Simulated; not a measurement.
Molecular dynamics, with input and output: B₃N₃

The run: molecular dynamics of B₃N₃. Method and program: UKS r2SCAN, rpa/def2-SVP.

The geometry comes from this level: PBE0-D4/def2-SVP.

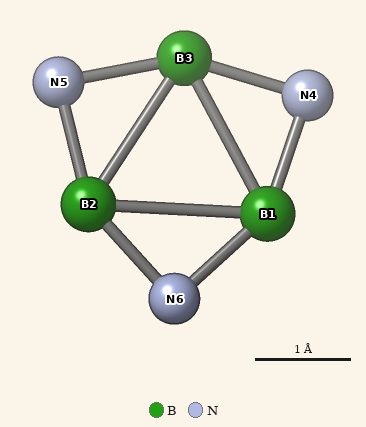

**Figure 1.** The starting structure (ball-and-stick view, seen at a tilt; atoms are numbered from 1 in the order of the input).

The input:
```yaml
crystal:
  periodic: [false, false, false]
  atoms:
    - {symbol: B, position_ang: [-0.553312, -0.938395, 0.054680]}
    - {symbol: B, position_ang: [-0.533520, 0.950653, 0.036862]}
    - {symbol: B, position_ang: [1.086838, -0.012259, -0.091546]}
    - {symbol: N, position_ang: [0.742242, -1.322572, -0.051280]}
    - {symbol: N, position_ang: [0.769791, 1.305534, -0.076075]}
    - {symbol: N, position_ang: [-1.512029, 0.017050, 0.127358]}
basis:
  gaussian: {orbitals: def2-SVP}
magnetization: {spin_polarized: true, initial_magnetization: 0}
hamiltonian: {xc: {name: r2SCAN}}
correlation: {method: rpa}
md: {timestep: 1 fs, n_steps: 15, ensemble: nve, temperature: 1000, initial_velocities: maxwell_boltzmann, seed: 798}
scf: {omitted_lower_state_checks: [starts]}
```

Hardware: 4 threads of Arm Neoverse V1, 23 GiB of memory available, shared host.

Launch command:
```bash
dft run in.yaml --threads 4 --pin off --events-out ev --progress --plain --max-ram 3916MiB
```

The program's output:
```
Error: forces are implemented only for Hartree–Fock and Kohn–Sham states of molecules, for MP2, coupled cluster and FCI on these and for active spaces without a correction or with SC-NEVPT2: ask for no forces
```

What the run reported:

- outcome: refused by the program

Diagnosis:

The program refused the input: “forces are implemented only for Hartree–Fock and Kohn–Sham states of molecules, for MP2, coupled cluster and FCI on these and for active spaces without a correction or with SC-NEVPT2: ask for no forces”

Time and hardware: the run behind this (6 atoms in its input) lasted 0.05 s of wall time on 4 threads of Arm Neoverse V1. The machine was shared, so the time is rough. The program was a development build.
